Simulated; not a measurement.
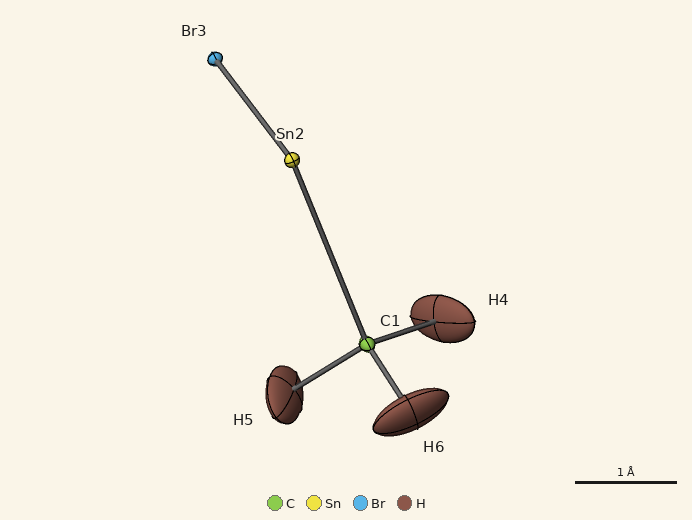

Displacement ellipsoids at the 50 % level, from the internal vibrations of the free molecule (harmonic, no overall translation or rotation; no half-axis is drawn under 0.075 Å). Vibrations computed with RKS PBE0-D4/def2-TZVP, core potentials on Sn. Temperature: 0 K (zero-point motion alone).

List U_eq and the three principal root-mean-square amplitudes for each kind of atom.

| atom | U_eq (Å²) | rms amplitudes (Å) |
| --- | --- | --- |
| C1 | 0.0028 | 0.021, 0.047, 0.075 |
| Sn2 | 0.00013 | 0.003, 0.010, 0.017 |
| Br3 | 0.00026 | 0.004, 0.013, 0.024 |
| H4, H5 | 0.0390 | 0.080, 0.156, 0.294 |
| H6 | 0.0356 | 0.098, 0.161, 0.267 |

A run of the PBE0-D4/def2-TZVP vibrational analysis behind this (6 atoms in its input) took 57 s of wall time on 2 threads (processor not recorded). The program was a development build.
